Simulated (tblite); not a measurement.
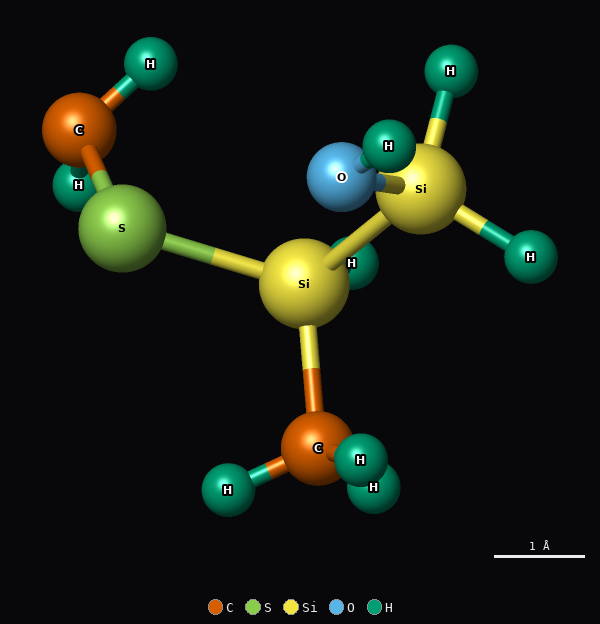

*The starting structure (ball-and-stick view, seen at an oblique angle).*

## C₂H₉OSSi₂: geometry relaxation

- system: C₂H₉OSSi₂, multiplicity 2
- method: GFN2-xTB geometry optimisation, gas phase (tblite 0.8.0)

It belongs to a series of runs on one base structure; here: H removed from sp3 C.

## The program's output
```
step      E/eV     max force
  0    -532.78594    2.950
  1    -533.08453    2.191
  2    -533.29915    1.767
  3    -533.38062    0.786
  4    -533.50398    0.531
  5    -533.54153    0.518
  6    -533.57408    0.604
  7    -533.60335    0.580
  8    -533.62711    0.533
  9    -533.64616    0.584
 10    -533.66267    0.430
 11    -533.67452    0.302
 12    -533.68353    0.486
 13    -533.69263    0.402
 14    -533.70300    0.362
 15    -533.71850    0.251
 16    -533.72598    0.266
 17    -533.73717    0.266
 18    -533.74517    0.244
 19    -533.75393    0.249
 20    -533.76181    0.213
 21    -533.76935    0.231
 22    -533.77629    0.288
 23    -533.78363    0.290
 24    -533.79240    0.358
 25    -533.80193    0.348
 26    -533.81086    0.229
 27    -533.81778    0.281
 28    -533.82153    0.155
 29    -533.82367    0.488
 30    -533.82827    0.240
 31    -533.83608    0.207
 32    -533.84389    0.410
 33    -533.84811    0.408
 34    -533.85262    0.342
 35    -533.85645    0.113
 36    -533.86009    0.266
 37    -533.86280    0.162
 38    -533.86645    0.105
 39    -533.86806    0.128
 40    -533.87044    0.137
 41    -533.87359    0.245
 42    -533.87756    0.251
 43    -533.88215    0.128
 44    -533.88361    0.123
 45    -533.88589    0.145
 46    -533.88871    0.225
 47    -533.89351    0.282
 48    -533.89853    0.335
 49    -533.90506    0.249
 50    -533.91058    0.213
 51    -533.91619    0.298
 52    -533.92125    0.204
 53    -533.92320    0.289
 54    -533.92439    0.364
 55    -533.92707    0.168
 56    -533.92900    0.127
 57    -533.93655    0.137
 58    -533.93914    0.172
 59    -533.94126    0.147
 60    -533.94530    0.103
 61    -533.94721    0.091
 62    -533.94863    0.075
 63    -533.94929    0.085
 64    -533.94997    0.077
 65    -533.95089    0.087
 66    -533.95182    0.087
 67    -533.95250    0.063
 68    -533.95303    0.053
 69    -533.95351    0.069
 70    -533.95402    0.067
 71    -533.95450    0.069
 72    -533.95495    0.066
 73    -533.95543    0.057
 74    -533.95605    0.085
 75    -533.95678    0.084
 76    -533.95743    0.051
 77    -533.95786    0.048
 78    -533.95819    0.052
 79    -533.95869    0.079
 80    -533.95958    0.090
 81    -533.96086    0.070
 82    -533.96206    0.071
 83    -533.96292    0.066
 84    -533.96365    0.081
 85    -533.96423    0.074
 86    -533.96479    0.064
 87    -533.96533    0.074
 88    -533.96596    0.080
 89    -533.96688    0.095
 90    -533.96809    0.080
 91    -533.96876    0.056
 92    -533.96915    0.045
 93    -533.96946    0.054
 94    -533.96989    0.055
 95    -533.97058    0.126
 96    -533.97154    0.126
 97    -533.97292    0.144
 98    -533.97446    0.100
 99    -533.97549    0.089
100    -533.97612    0.065
101    -533.97701    0.091
102    -533.97848    0.074
103    -533.97967    0.070
104    -533.98080    0.071
105    -533.98166    0.074
106    -533.98236    0.073
107    -533.98317    0.079
108    -533.98403    0.060
109    -533.98503    0.082
110    -533.98562    0.091
111    -533.98669    0.106
112    -533.98776    0.138
113    -533.98858    0.112
114    -533.98968    0.096
115    -533.99063    0.084
116    -533.99091    0.049
117    -533.99111    0.046
118    -533.99131    0.041
119    -533.99160    0.051
120    -533.99192    0.052
121    -533.99218    0.048
122    -533.99236    0.033
123    -533.99250    0.044
124    -533.99271    0.046
125    -533.99308    0.065
126    -533.99370    0.069
127    -533.99446    0.070
128    -533.99498    0.048
129    -533.99522    0.035
130    -533.99535    0.027
131    -533.99545    0.025
132    -533.99562    0.029
133    -533.99587    0.039
134    -533.99624    0.042
135    -533.99648    0.033
136    -533.99667    0.035
137    -533.99686    0.033
138    -533.99710    0.046
139    -533.99740    0.052
140    -533.99772    0.076
141    -533.99808    0.059
142    -533.99839    0.032
143    -533.99855    0.030
144    -533.99869    0.031
145    -533.99881    0.029
146    -533.99891    0.029
147    -533.99904    0.030
148    -533.99920    0.038
149    -533.99937    0.040
150    -533.99953    0.029
151    -533.99966    0.029
152    -533.99976    0.032
153    -533.99982    0.024
154    -533.99987    0.016
155    -533.99991    0.016
156    -533.99996    0.016
157    -534.00000    0.018
158    -534.00005    0.020
159    -534.00013    0.025
160    -534.00025    0.035
161    -534.00045    0.042
162    -534.00069    0.045
163    -534.00085    0.034
164    -534.00093    0.018
165    -534.00097    0.018
166    -534.00107    0.033
167    -534.00124    0.053
168    -534.00155    0.065
169    -534.00202    0.087
170    -534.00276    0.109
171    -534.00357    0.094
172    -534.00466    0.087
173    -534.00527    0.061
174    -534.00579    0.040
175    -534.00602    0.065
176    -534.00621    0.040
177    -534.00636    0.031
178    -534.00653    0.039
179    -534.00671    0.025
180    -534.00674    0.042
181    -534.00686    0.034
182    -534.00695    0.022
183    -534.00710    0.036
184    -534.00735    0.039
185    -534.00766    0.058
186    -534.00817    0.072
187    -534.00879    0.112
188    -533.99597    0.545
189    -534.00959    0.090
190    -534.01009    0.061
191    -534.01185    0.103
192    -534.01260    0.089
193    -534.01372    0.068
194    -534.01437    0.062
195    -534.01477    0.054
196    -534.01514    0.062
197    -534.01544    0.068
198    -534.01618    0.049
199    -534.01755    0.151
200    -534.01922    0.129
201    -534.02170    0.165
202    -534.01526    0.481
203    -534.02638    0.121
204    -534.02899    0.112
205    -534.03115    0.405
206    -534.03617    0.106
207    -534.03913    0.117
208    -534.04008    0.389
209    -534.04670    0.121
210    -534.04967    0.140
211    -534.04871    0.403
212    -534.05600    0.153
213    -534.05825    0.138
214    -534.05408    0.301
215    -534.06175    0.083
216    -534.06242    0.154
217    -534.06409    0.096
218    -534.06463    0.080
219    -534.06532    0.060
220    -534.06593    0.051
221    -534.06642    0.120
222    -534.06713    0.067
223    -534.06789    0.058
224    -534.06837    0.082
225    -534.06875    0.060
226    -534.06898    0.088
227    -534.06966    0.062
228    -534.07026    0.055
229    -534.07086    0.079
230    -534.07170    0.070
231    -534.07248    0.085
232    -534.07324    0.095
233    -534.07379    0.113
234    -534.07437    0.071
235    -534.07493    0.067
236    -534.07573    0.064
237    -534.07663    0.060
238    -534.07763    0.067
239    -534.07859    0.078
240    -534.07952    0.086
241    -534.08048    0.077
242    -534.08182    0.089
243    -534.08306    0.117
244    -534.08409    0.077
245    -534.08518    0.081
246    -534.08721    0.114
247    -534.08844    0.100
248    -534.08481    0.338
249    -534.08999    0.086
250    -534.09062    0.101
251    -534.09135    0.063
252    -534.09182    0.108
253    -534.09234    0.093
254    -534.09345    0.088
255    -534.09397    0.082
256    -534.09432    0.064
257    -534.09444    0.067
258    -534.09486    0.047
259    -534.09508    0.041
260    -534.09535    0.042
261    -534.09567    0.055
262    -534.09603    0.055
263    -534.09638    0.059
264    -534.09663    0.056
265    -534.09683    0.064
266    -534.09704    0.034
267    -534.09726    0.030
268    -534.09738    0.030
269    -534.09753    0.028
270    -534.09768    0.026
271    -534.09783    0.026
272    -534.09804    0.037
273    -534.09821    0.039
274    -534.09827    0.051
275    -534.09838    0.025
276    -534.09841    0.021
277    -534.09845    0.014
278    -534.09848    0.012
279    -534.09851    0.010
```

## Trajectory as extended XYZ (Å, eV, eV/Å), 7 of the 280 frames kept, from step=0 to step=279
```
15
Properties=species:S:1:pos:R:3:forces:R:3 step=0 energy=-532.78594
C     3.0998   -0.9557    0.3774   -2.0950   1.2740  -1.6400
S     1.6305   -0.0626    0.9849    1.8410  -0.4470   0.6020
Si    0.2392    0.3170   -0.5864   -0.0200   0.0960  -0.6240
C    -0.4387    2.0758   -0.4443    0.2670   0.2340   0.2790
Si   -1.5361   -1.0366   -0.4541   -0.8290  -0.7020   1.6480
O    -1.9178   -1.2036    1.1974   -0.8330  -0.4640  -1.8520
H     3.6431   -0.2560   -0.2759    0.3830  -0.3580   0.9220
H     2.7254   -1.7744   -0.2440    0.3940  -0.2400   0.5850
H     0.8554    0.1563   -1.9164    0.2430   0.0360   0.1780
H    -1.4877    2.0483   -0.0911    0.7440   0.2440  -0.2100
H    -0.3861    2.5049   -1.4487   -0.1980   0.2500   0.4220
H     0.1925    2.6594    0.2513   -0.5850  -0.0430  -0.4350
H    -1.2008   -2.3242   -1.0425   -0.2240  -0.3270  -0.0140
H    -2.6632   -0.4575   -1.1885   -0.1120  -0.1050   0.0840
H    -2.7598   -1.6833    1.3534    1.0240   0.5540   0.0570
15
Properties=species:S:1:pos:R:3:forces:R:3 step=46 energy=-533.88871
C     2.9245   -0.8217    0.0774   -0.0950  -0.1150  -0.0550
S     1.8617    0.3559    0.6982    0.0430  -0.0310   0.0190
Si    0.1560    0.3968   -0.6887    0.1410  -0.1330  -0.1140
C    -0.4541    2.1822   -0.4536    0.0110  -0.0040   0.0280
Si   -1.5159   -1.1854   -0.4486    0.0220   0.0130  -0.0450
O    -1.9236   -1.2087    1.1249    0.0270   0.0020   0.0000
H     3.7967   -1.0404    0.6616   -0.0830   0.0480  -0.0140
H     2.5938   -1.5147   -0.6727   -0.0040   0.0880   0.0380
H     0.8182    0.2173   -1.9979   -0.0380   0.0610   0.0900
H    -1.4338    2.1985    0.0105   -0.0780  -0.0050   0.0360
H    -0.5283    2.7355   -1.3833    0.0200  -0.0550  -0.0730
H     0.2280    2.7165    0.1971    0.0390   0.1470   0.0680
H    -1.2028   -2.5541   -0.8873   -0.0220   0.0510   0.0100
H    -2.6821   -0.7305   -1.2217   -0.0010  -0.0820  -0.0220
H    -2.6429   -1.7393    1.4566    0.0170   0.0140   0.0350
15
Properties=species:S:1:pos:R:3:forces:R:3 step=93 energy=-533.96946
C     2.4992   -1.1214    0.1879   -0.0160  -0.0050   0.0070
S     1.8286    0.3692    0.6557    0.0020   0.0130  -0.0090
Si    0.1539    0.5365   -0.7551   -0.0030  -0.0060   0.0190
C    -0.4856    2.2982   -0.4391   -0.0130   0.0050   0.0040
Si   -1.3313   -1.2221   -0.4959    0.0100   0.0010  -0.0010
O    -1.7970   -1.0405    1.0517    0.0240   0.0080  -0.0230
H     3.2777   -1.4997    0.8183    0.0310  -0.0180  -0.0090
H     2.4515   -1.4257   -0.8399   -0.0250  -0.0020   0.0120
H     0.8334    0.5223   -2.0596    0.0230  -0.0340  -0.0350
H    -1.3482    2.2878    0.2204    0.0050   0.0130   0.0280
H    -0.7880    2.7741   -1.3666   -0.0250  -0.0110  -0.0150
H     0.2790    2.9191    0.0198   -0.0110   0.0180   0.0120
H    -0.7662   -2.5645   -0.6845    0.0090   0.0080   0.0090
H    -2.5038   -1.1449   -1.3801    0.0210   0.0150   0.0240
H    -2.3075   -1.6804    1.5393   -0.0310  -0.0050  -0.0230
15
Properties=species:S:1:pos:R:3:forces:R:3 step=140 energy=-533.99772
C     2.4429   -1.1788    0.2500    0.0150   0.0490   0.0560
S     1.9890    0.4436    0.5019   -0.0070  -0.0130  -0.0040
Si    0.2146    0.5900   -0.7766   -0.0180   0.0100  -0.0040
C    -0.5106    2.2983   -0.3682   -0.0020  -0.0620   0.0250
Si   -1.2052   -1.2177   -0.5219    0.0210  -0.0180   0.0280
O    -1.8594   -0.9625    0.9444    0.0110   0.0310   0.0100
H     3.3066   -1.5098    0.7901   -0.0050  -0.0120  -0.0080
H     2.1415   -1.6904   -0.6411   -0.0130   0.0050  -0.0430
H     0.7960    0.6415   -2.1309   -0.0100  -0.0090   0.0100
H    -0.9988    2.2969    0.6025    0.0180  -0.0150   0.0170
H    -1.2541    2.5771   -1.1065   -0.0300   0.0070  -0.0440
H     0.2529    3.0688   -0.3537    0.0490   0.0410   0.0050
H    -0.5909   -2.5499   -0.5517    0.0090  -0.0080  -0.0030
H    -2.2670   -1.2320   -1.5341   -0.0280  -0.0040  -0.0300
H    -2.4620   -1.5671    1.3681   -0.0100  -0.0030  -0.0140
15
Properties=species:S:1:pos:R:3:forces:R:3 step=186 energy=-534.00817
C     2.5635   -1.1383    0.0967    0.0190   0.0040   0.0060
S     1.9618    0.3718    0.6029   -0.0160  -0.0150  -0.0380
Si    0.1853    0.5384   -0.6775    0.0210   0.0070   0.0000
C    -0.4735    2.2774   -0.2893    0.0100  -0.0060   0.0220
Si   -1.2267   -1.2762   -0.4353    0.0330  -0.0320   0.0280
O    -2.2299   -0.8054    0.7564   -0.0320  -0.0460  -0.0040
H     3.4272   -1.4994    0.6192   -0.0210   0.0150  -0.0090
H     2.3767   -1.4718   -0.9059   -0.0190   0.0020   0.0070
H     0.7617    0.5677   -2.0348    0.0100  -0.0080   0.0040
H    -0.6421    2.4061    0.7764   -0.0060  -0.0090   0.0050
H    -1.4171    2.4515   -0.7966    0.0050  -0.0040  -0.0110
H     0.2268    3.0458   -0.6078   -0.0120   0.0040   0.0140
H    -0.5970   -2.5556   -0.0814    0.0000   0.0300   0.0230
H    -2.0010   -1.5384   -1.6554   -0.0310   0.0040  -0.0170
H    -2.9199   -1.3657    1.1049    0.0400   0.0530  -0.0290
15
Properties=species:S:1:pos:R:3:forces:R:3 step=232 energy=-534.07324
C     2.5502   -1.1731   -0.1016    0.0300   0.0150   0.0080
S     2.1969    0.4826    0.0803    0.0190  -0.0120   0.0060
Si    0.1643    0.5932   -0.7297   -0.0280  -0.0100   0.0060
C    -0.4721    2.2638   -0.0843    0.0030  -0.0180  -0.0270
Si   -1.0264   -1.2993   -0.1520   -0.0570   0.0310   0.0700
O    -2.5233   -0.6611   -0.0476    0.0270  -0.0360  -0.0420
H     3.5320   -1.4810    0.1950   -0.0050   0.0050   0.0090
H     1.9932   -1.7672   -0.7968   -0.0280  -0.0060  -0.0320
H     0.3956    0.7289   -2.1803    0.0110  -0.0010  -0.0160
H    -0.8015    2.1843    0.9477    0.0000   0.0150   0.0250
H    -1.3193    2.5965   -0.6750   -0.0320  -0.0040   0.0080
H     0.2928    3.0340   -0.1311    0.0210   0.0020   0.0040
H    -0.6806   -1.9383    1.1239    0.0110  -0.0030   0.0050
H    -1.0143   -2.3758   -1.1537   -0.0120   0.0080  -0.0060
H    -3.2919   -1.1796    0.1776    0.0410   0.0140  -0.0180
15
Properties=species:S:1:pos:R:3:forces:R:3 step=279 energy=-534.09851
C     2.6183   -1.1635   -0.3460   -0.0010   0.0050  -0.0030
S     2.1829    0.3824    0.2199    0.0020  -0.0040   0.0020
Si    0.1538    0.5480   -0.5913    0.0030  -0.0070   0.0000
C    -0.4206    2.2499    0.0311   -0.0040   0.0020  -0.0030
Si   -1.1308   -1.2455    0.0866    0.0010   0.0020   0.0030
O    -2.5242   -0.8301   -0.6487    0.0010   0.0030  -0.0010
H     3.6041   -1.4965   -0.0932    0.0020  -0.0020   0.0030
H     2.1260   -1.5686   -1.2083   -0.0040   0.0040   0.0030
H     0.3954    0.6428   -2.0434   -0.0010   0.0010  -0.0040
H    -0.4846    2.2697    1.1166    0.0000   0.0040  -0.0080
H    -1.4046    2.4835   -0.3640    0.0040   0.0000   0.0090
H     0.2606    3.0415   -0.2703   -0.0030  -0.0030   0.0020
H    -1.3538   -1.3730    1.5340    0.0000   0.0010   0.0030
H    -0.7100   -2.5773   -0.3687   -0.0010  -0.0020  -0.0040
H    -3.3169   -1.3554   -0.5820   -0.0020  -0.0030  -0.0010
```

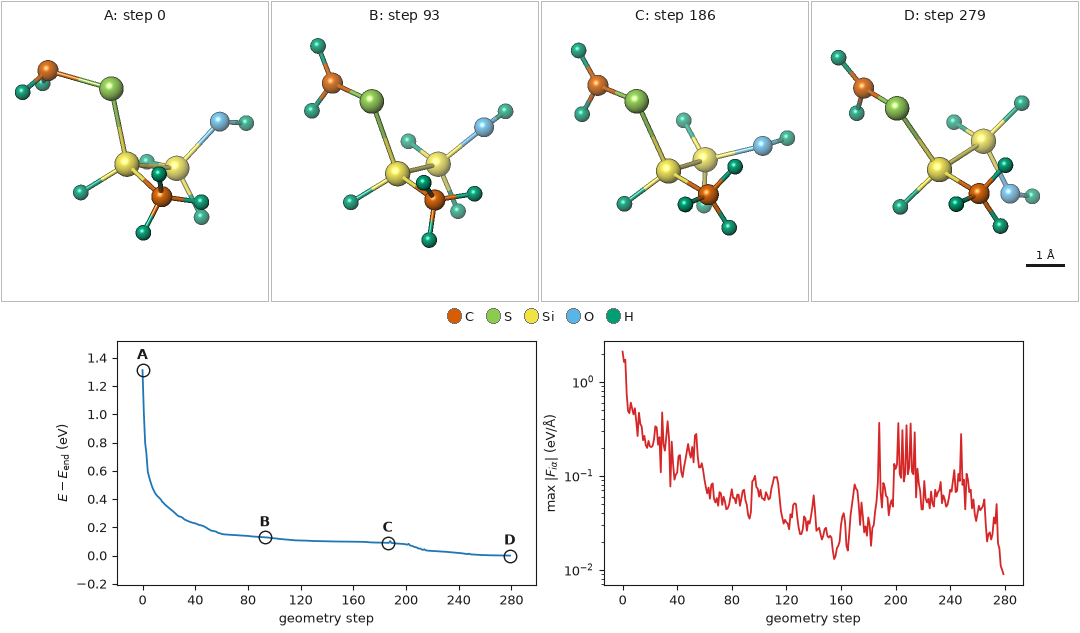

*Frames of the relaxation (ball-and-stick view, seen at a tilt) above the curves, on which the letters mark them (steps are counted from 0).*

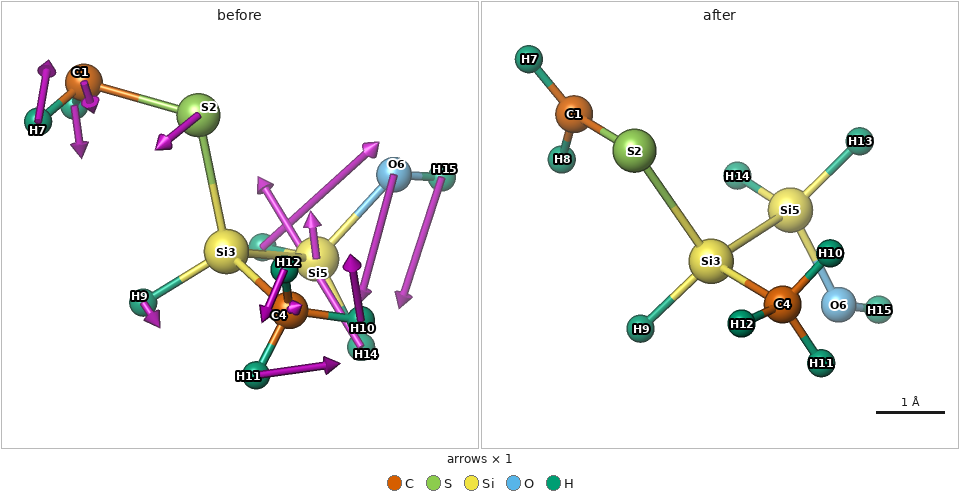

*Before (left) and after (right) the relaxation, at one scale (ball-and-stick view, seen at a tilt). The pink arrows give the displacements, at true length.*

The energy falls by 1.313 eV in 279 geometry steps. Largest force component: 2.1 eV/Å at the start, 0.009 eV/Å at the end. H14 moves most after the best rigid fit: 3.13 Å. Largest moves by element: H 3.13 Å, O 2.05 Å, S 0.98 Å, Si 0.74 Å, C 0.61 Å. Distances before and after: C1–S2 1.824 → 1.703 Å, Si5–O6 1.703 → 1.629 Å, Si3–Si5 2.236 → 2.308 Å, S2–Si3 2.133 → 2.192 Å. Among the angles that change: S2–C1–H8 106.3° → 119.5°, H7–C1–H8 107.9° → 119.7°, C1–S2–Si3 111.6° → 100.5°. (Atoms are counted from 1 in the order of the input.)

This output came from the following input.

## Input
```
{"job": {"kind": "relax", "xc": "GFN2-xTB", "basis": "xTB"}, "charge": 0, "multiplicity": 2}
C      3.099800    -0.955700     0.377400
S      1.630500    -0.062600     0.984900
Si     0.239200     0.317000    -0.586400
C     -0.438700     2.075800    -0.444300
Si    -1.536100    -1.036600    -0.454100
O     -1.917800    -1.203600     1.197400
H      3.643100    -0.256000    -0.275900
H      2.725400    -1.774400    -0.244000
H      0.855400     0.156300    -1.916400
H     -1.487700     2.048300    -0.091100
H     -0.386100     2.504900    -1.448700
H      0.192500     2.659400     0.251300
H     -1.200800    -2.324200    -1.042500
H     -2.663200    -0.457500    -1.188500
H     -2.759800    -1.683300     1.353400
```

The first line tells a small driver script what to run in tblite; the rest is the geometry in Å.

Command:
```bash
OMP_NUM_THREADS=1 python <driver script> task.json out
```

## Summary

```csv
quantity,value
outcome,converged
total energy,−534.0985 eV
hardware,"1 CPU thread, shared host"
wall time,2.3 s
peak memory,0.17 GiB
```

Hardware used: one thread of Arm Neoverse V1. The machine was shared with other jobs.
